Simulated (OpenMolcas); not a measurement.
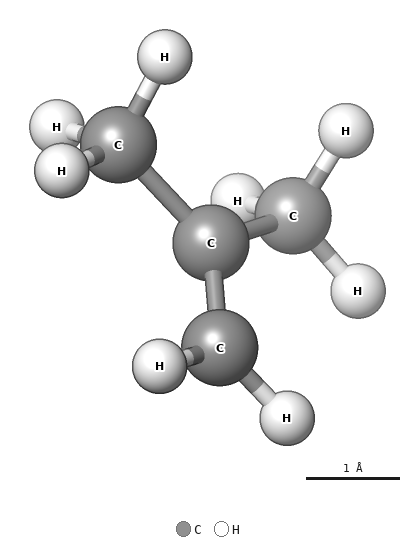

**Figure 1.** The structure as given in the input (ball-and-stick view, seen at a tilt).

## Run report: C$_{4}$H$_{8}$, excited-state calculation (part 1 of 3)

- system: C$_{4}$H$_{8}$
- method: RASSCF/ANO-RCC-VDZ, DKH2 (OpenMolcas 26.06)

The run did not end well. The geometry comes from this level: PBE0-D4/def2-TZVP.

The input
```
* C4H8 RASSCF

&GATEWAY
 XBAS
 C.ANO-RCC-VDZ
 H.ANO-RCC-VDZ
 End of Basis
 ZMAT
 C1
 C2 1 1.329051
 C3 2 1.495681 1 122.16056
 C4 2 1.495682 1 122.16141 3 -179.97929
 H5 1 1.084543 2 121.44414 3 -179.99517
 H6 1 1.084547 5 117.11165 2 -179.952
 H7 3 1.095256 2 110.76982 1 121.05516
 H8 3 1.090552 7 108.3979 2 123.0409
 H9 3 1.095267 8 108.39722 7 -115.20271
 H10 4 1.095267 2 110.76898 1 -121.04737
 H11 4 1.090555 10 108.3974 2 -123.0414
 H12 4 1.095264 11 108.39751 10 115.20229
 End of ZMAT

&SEWARD
 Relativistic=R02E00

&RASSCF
 FileOrb=$CurrDir/step2.RasOrb
 Spin=1
 Nactel=6 3 3
 Inactive=13
 Ras1=2
 Ras2=2
 Ras3=2
 CIRoot=3 3 1
 OrbListing=Nothing
 OrbAppear=Compact
```

Machine: 1 thread of Intel Xeon @ 2.50GHz (Skylake/Cascade Lake), 96 GiB of memory available, shared host.

Command:
```bash
export MOLCAS_MEM=1860
pymolcas step17.inp > step17.log
```

What the program printed
```
--- Start Module: gateway ---

                                              &GATEWAY

                       available to each process: 1.9 GB of memory, 1 thread

++    Symmetry information:
      ---------------------

                    Character Table for C1

                             E
                    a        1  x, y, xy, Rz, z, xz, Ry, yz, Rx, I
--

++    Basis set information:
      ----------------------

      Basis set label: C.ANO-RCC...3S2P.

      Electronic valence basis set:
      ------------------
      Associated Effective Charge   6.000000 au
      Associated Actual Charge      6.000000 au
      Nuclear Model: Point charge

      Shell  nPrim  nBasis  Cartesian Spherical Contaminant
         s      14       3        X
         p       9       2        X

      Basis set label: H.ANO-RCC...2S.

      Electronic valence basis set:
      ------------------
      Associated Effective Charge   1.000000 au
      Associated Actual Charge      1.000000 au
      Nuclear Model: Point charge

      Shell  nPrim  nBasis  Cartesian Spherical Contaminant
         s       8       2        X
--

++    Molecular structure info:
      -------------------------

                    ************************************************
                    **** Cartesian Coordinates / bohr, angstrom ****
                    ************************************************

     Center  Label                x              y              z                     x              y              z
        1      C1               0.000000       0.000000       0.000000              0.000000       0.000000       0.000000
        2      C2               0.000000       0.000000       2.511542              0.000000       0.000000       1.329051
        3      C3               2.392740       0.000000       4.016032              1.266183       0.000000       2.125193
        4      C4              -2.392719      -0.000865       4.016068             -1.266172      -0.000458       2.125212
        5      H5              -1.748520       0.000147      -1.069151             -0.925277       0.000078      -0.565770
        6      H6               1.748525       0.001381      -1.069157              0.925280       0.000731      -0.565773
        7      H7               2.482684       1.657853       5.251844              1.313780       0.877298       2.779156
        8      H8               4.059761       0.000739       2.804372              2.148333       0.000391       1.484010
        9      H9               2.483388      -1.658646       5.250762              1.314152      -0.877718       2.778584
       10      H10             -2.483338       1.657117       5.251693             -1.314126       0.876909       2.779076
       11      H11             -4.059786      -0.000973       2.804462             -2.148346      -0.000515       1.484057
       12      H12             -2.482622      -1.659389       5.251008             -1.313747      -0.878111       2.778714

                    ***************************************
                    *    InterNuclear Distances / bohr    *
                    ***************************************

               1 C1            2 C2            3 C3            4 C4            5 H5            6 H6
    1 C1       0.000000
    2 C2       2.511542        0.000000
    3 C3       4.674796        2.826427        0.000000
    4 C4       4.674817        2.826429        4.785459        0.000000
    5 H5       2.049489        3.984807        6.558134        5.125861        0.000000
    6 H6       2.049497        3.984814        5.125832        6.558157        3.497045        0.000000
    7 H7       6.041031        4.052338        2.069734        5.296040        7.784989        6.575556
    8 H8       4.934183        4.070308        2.060845        6.565265        6.981426        4.510658
    9 H9       6.040598        4.052364        2.069755        5.296143        7.784725        6.575492
   10 H10      6.040967        4.052336        5.296133        2.069755        6.575604        7.784810
   11 H11      4.934255        4.070340        6.565287        2.060850        4.510746        6.981504
   12 H12      6.040701        4.052365        5.296026        2.069749        6.575514        7.784937

               7 H7            8 H8            9 H9           10 H10          11 H11          12 H12
    7 H7       0.000000
    8 H8       3.350123        0.000000
    9 H9       3.316500        3.350125        0.000000
   10 H10      4.966021        7.179492        5.971822        0.000000
   11 H11      7.179505        8.119547        7.179512        3.350133        0.000000
   12 H12      5.971462        7.179473        4.966011        3.316506        3.350131        0.000000

                    *******************************************
                    *    InterNuclear Distances / angstrom    *
                    *******************************************

               1 C1            2 C2            3 C3            4 C4            5 H5            6 H6
    1 C1       0.000000
    2 C2       1.329051        0.000000
    3 C3       2.473795        1.495681        0.000000
    4 C4       2.473806        1.495682        2.532356        0.000000
    5 H5       1.084543        2.108669        3.470415        2.712489        0.000000
    6 H6       1.084547        2.108673        2.712474        3.470427        1.850557        0.000000
    7 H7       3.196776        2.144405        1.095256        2.802543        4.119639        3.479634
    8 H8       2.611057        2.153914        1.090552        3.474189        3.694411        2.386937
    9 H9       3.196547        2.144418        1.095267        2.802598        4.119499        3.479600
   10 H10      3.196742        2.144404        2.802593        1.095267        3.479660        4.119544
   11 H11      2.611095        2.153931        3.474200        1.090555        2.386984        3.694453
   12 H12      3.196601        2.144419        2.802536        1.095264        3.479612        4.119611

               7 H7            8 H8            9 H9           10 H10          11 H11          12 H12
    7 H7       0.000000
    8 H8       1.772808        0.000000
    9 H9       1.755016        1.772810        0.000000
   10 H10      2.627905        3.799224        3.160152        0.000000
   11 H11      3.799230        4.296679        3.799234        1.772814        0.000000
   12 H12      3.159962        3.799214        2.627900        1.755020        1.772813        0.000000

                    **************************************
                    *    Valence Bond Angles / degree    *
                    **************************************
                          Atom centers                 Phi
                      2 C2       1 C1       5 H5       121.44
                      2 C2       1 C1       6 H6       121.44
                      5 H5       1 C1       6 H6       117.11
                      1 C1       2 C2       3 C3       122.16
                      1 C1       2 C2       4 C4       122.16
                      3 C3       2 C2       4 C4       115.68
                      2 C2       3 C3       7 H7       110.77
                      2 C2       3 C3       8 H8       111.83
                      2 C2       3 C3       9 H9       110.77
                      7 H7       3 C3       8 H8       108.40
                      7 H7       3 C3       9 H9       106.49
                      8 H8       3 C3       9 H9       108.40
                      2 C2       4 C4      10 H10      110.77
                      2 C2       4 C4      11 H11      111.83
                      2 C2       4 C4      12 H12      110.77
                     10 H10      4 C4      11 H11      108.40
                     10 H10      4 C4      12 H12      106.49
                     11 H11      4 C4      12 H12      108.40

           ***************************************************************
           *              Valence Dihedral Angles / degree               *
           ***************************************************************
                    Atom centers                       Phi1     Phi2     Theta
           3 C3       2 C2       1 C1       5 H5        122.16   121.44  -180.00
           3 C3       2 C2       1 C1       6 H6        122.16   121.44    -0.05
           4 C4       2 C2       1 C1       5 H5        122.16   121.44     0.03
           4 C4       2 C2       1 C1       6 H6        122.16   121.44   179.98
           1 C1       2 C2       3 C3       7 H7        122.16   110.77   121.06
           1 C1       2 C2       3 C3       8 H8        122.16   111.83     0.02
           1 C1       2 C2       3 C3       9 H9        122.16   110.77  -121.01
           4 C4       2 C2       3 C3       7 H7        115.68   110.77   -58.96
           4 C4       2 C2       3 C3       8 H8        115.68   111.83  -180.00
           4 C4       2 C2       3 C3       9 H9        115.68   110.77    58.97
           1 C1       2 C2       4 C4      10 H10       122.16   110.77  -121.05
           1 C1       2 C2       4 C4      11 H11       122.16   111.83    -0.01
           1 C1       2 C2       4 C4      12 H12       122.16   110.77   121.02
           3 C3       2 C2       4 C4      10 H10       115.68   110.77    58.97
           3 C3       2 C2       4 C4      11 H11       115.68   111.83  -180.00
           3 C3       2 C2       4 C4      12 H12       115.68   110.77   -58.96
--

            Nuclear Potential Energy            120.17603320 au

--- Stop Module: gateway /rc=_RC_ALL_IS_WELL_ ---

--- Start Module: seward ---

                                              &SEWARD

                       available to each process: 1.9 GB of memory, 1 thread

               SEWARD will generate:
                  Multipole Moment integrals up to order  2
                  Kinetic Energy integrals
                  Nuclear Attraction integrals (point charge)
                  One-Electron Hamiltonian integrals
                  Velocity integrals
                  Relativistic Douglas-Kroll-Hess integrals:
                    - Parametrization         : EXP
                    - DKH order of Hamiltonian: 2
                    - DKH order of Properties : 0
                         - multipole moment operators
                         - electric potential operators
                         - contact operators
                  Orbital angular momentum around (  0.0000  -0.0002   2.6968 )
                  Velocity quadrupole around (  0.0000  -0.0002   2.6968 )
                  Atomic mean-field integrals
                  Two-Electron Repulsion integrals

                   Integrals are discarded if absolute value <: 1.00E-14
                   Integral cutoff threshold is set to       <: 1.00E-16

            Nuclear Potential Energy            120.17603320 au

      Basis set specifications :
      Symmetry species         a
      Basis functions           52

--- Stop Module: seward /rc=_RC_ALL_IS_WELL_ ---
--- Module seward spent 4 seconds ---

--- Start Module: rasscf ---

                                              &RASSCF

                       available to each process: 1.9 GB of memory, 1 thread

      Header of the ONEINT file:
      --------------------------

      OrdInt status: non-squared

      Cartesian coordinates in angstrom:
      -----------------------------------------------------
      No.  Label        X            Y            Z
      -----------------------------------------------------
       1   C1         0.00000000   0.00000000   0.00000000
       2   C2         0.00000000   0.00000000   1.32905100
       3   C3         1.26618337   0.00000000   2.12519252
       4   C4        -1.26617232  -0.00045767   2.12521184
       5   H5        -0.92527695   0.00007800  -0.56577034
       6   H6         0.92527956   0.00073075  -0.56577327
       7   H7         1.31377955   0.87729812   2.77915606
       8   H8         2.14833302   0.00039098   1.48400962
       9   H9         1.31415239  -0.87771786   2.77858378
      10   H10       -1.31412564   0.87690869   2.77907617
      11   H11       -2.14834630  -0.00051491   1.48405719
      12   H12       -1.31374716  -0.87811074   2.77871390
      -----------------------------------------------------
      Nuclear repulsion energy =  120.17603320

++    Wave function specifications:
      -----------------------------

      Number of closed shell electrons          26
      Number of electrons in active shells       6
      Max number of holes in RAS1 space          3
      Max nr of electrons in RAS3 space          3
      Number of inactive orbitals               13
      Number of active orbitals                  6
      Number of secondary orbitals              33
      Spin quantum number                      0.0
      State symmetry                             1
--

++    Orbital specifications:
      -----------------------

      Symmetry species                           1
                                                 a
      Frozen orbitals                            0
      Inactive orbitals                         13
      Active orbitals                            6
      RAS1 orbitals                              2
      RAS2 orbitals                              2
      RAS3 orbitals                              2
      Secondary orbitals                        33
      Deleted orbitals                           0
      Number of basis functions                 52
--

++    CI expansion specifications:
      ----------------------------

      Number of CSFs                           158
      Number of spin combinations              193
      Number of determinants                   372
      Number of root(s) required                 3
      Root chosen for geometry opt.              3
      CI roots used                              1     2     3
      weights                                0.333 0.333 0.333
      highest root included in the CI            3
      max. size of the explicit Hamiltonian    158
--

++    Optimization specifications:
      ----------------------------

      RASSCF algorithm: Conventional
      Maximum number of macro iterations       200
      Maximum number of SX iterations          100
      Threshold for RASSCF energy            1.000E-08
      Threshold for max MO rotation          1.000E-01
      Threshold for max BLB element          1.000E-04
      Level shift parameter                  5.000E-01
      Make Quasi-Newton update
--

      The MO-coefficients are taken from the file:
      step2.RasOrb
      Title: RASSCF average (pseudo-natural) orbitals

      Total molecular charge    0.00

      ************************************************************************************************************************
      *                                            Wave function control section                                             *
      ************************************************************************************************************************

                                         RASSCF iterations: Energy and convergence statistics
                                         ----------------------------------------------------
```

Cost: the OpenMolcas run behind this (12 atoms in its input) lasted 60 s of wall time on one thread of Intel Xeon Platinum 8259CL (Skylake/Cascade Lake). The machine was shared with other jobs.
